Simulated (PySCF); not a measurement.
# F2H6O2SSi3: what the fields show

```yaml
atoms:
  - { symbol: O, position_ang: [0.4312, -1.6310, 1.1913] }
  - { symbol: Si, position_ang: [1.1889, -0.9576, -0.0684] }
  - { symbol: Si, position_ang: [2.0381, 1.0184, 0.7688] }
  - { symbol: S, position_ang: [-0.2921, -0.6567, -1.6823] }
  - { symbol: Si, position_ang: [-1.8593, 0.1572, -0.5665] }
  - { symbol: O, position_ang: [-3.1408, 0.5671, -1.4303] }
  - { symbol: F, position_ang: [-2.4051, -0.8350, 0.5572] }
  - { symbol: F, position_ang: [-1.3757, 1.3965, 0.3211] }
  - { symbol: H, position_ang: [-0.2671, -2.2820, 1.1461] }
  - { symbol: H, position_ang: [1.9881, -1.9595, -0.7733] }
  - { symbol: H, position_ang: [1.3523, 1.4637, 1.9831] }
  - { symbol: H, position_ang: [3.4526, 0.8044, 1.0956] }
  - { symbol: H, position_ang: [1.9669, 2.1029, -0.2164] }
  - { symbol: H, position_ang: [-3.0786, 0.8112, -2.3482] }
```

Geometry: GFN2-xTB.

The calculation used PBE0/pcSseg-1, SCF density, gas phase, non-relativistic in PySCF 2.14.0.

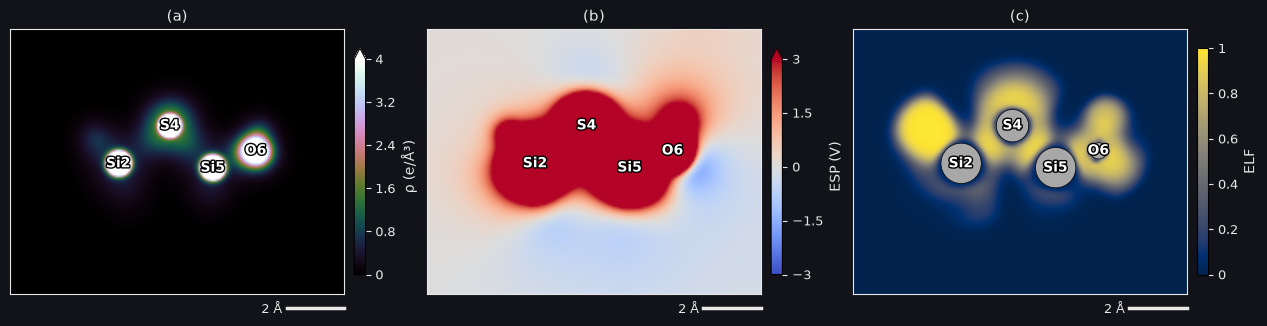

Figure 1. (a) electron density; (b) electrostatic potential; (c) ELF on the plane of atoms Si2, S4 and Si5. Grey discs cover the atomic cores in the ELF map.

### What does the map show?

The plane passes through Si, S and O nuclei.
Si–O (1.60 Å): ρ at the midpoint is about 1.3 e/Å³; the ELF peaks at about 0.85 between the atoms; a polar covalent bond.
Si–S (2.09 Å): ρ at the midpoint is about 0.93 e/Å³; the ELF peaks at about 0.90 between the atoms (a shared electron pair).
Si–S (2.21 Å): the density is about 0.73 e/Å³ at the midpoint; the ELF peaks at about 0.90 between the atoms; localised, covalent bonding.
The ELF also peaks beside O6 and S4, away from the bonds: lone-pair regions.
In this plane, outside the dense part of the molecule, the potential is most negative (−1.4 V) near O6.

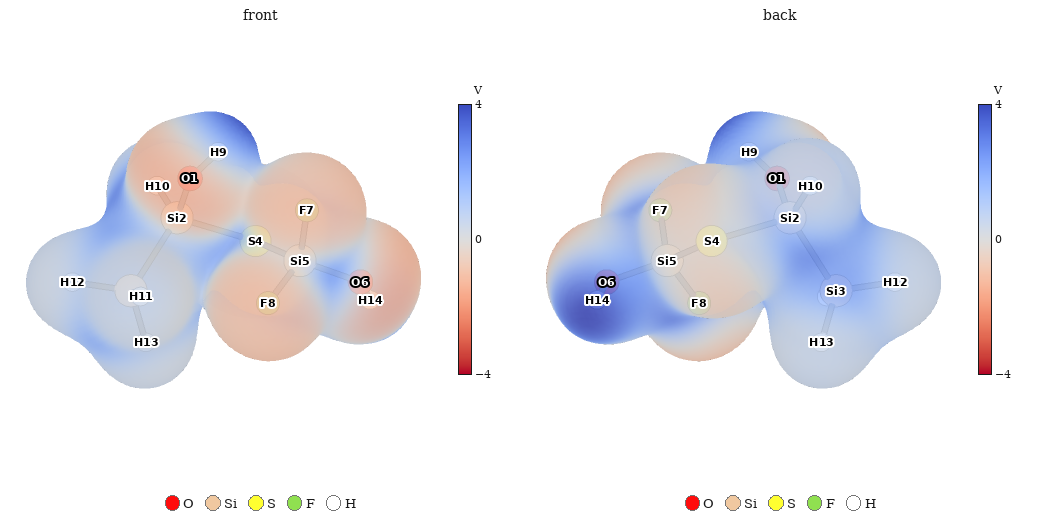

Figure 2. The molecular electrostatic potential painted on the density surface at 0.004 e/bohr³, seen from the front and from behind; red is negative and blue positive.

### Which sites attract a positive test charge, and which a negative one?

A positive charge is drawn to the negative regions and a negative charge to the positive ones. The most negative region (about −1.3 V) lies over O1 and O6, the most positive (about +3.7 V) over H14.

### How polar is the molecule by this calculation?

Its dipole moment is 2.18 D.

Run time: the PBE0/pcSseg-1 NMR shielding run behind this (14 atoms in its input) took 38 s of wall time on one thread of Arm Neoverse V1, with a peak memory of 0.8 GiB. The host was shared, so the time is rough.
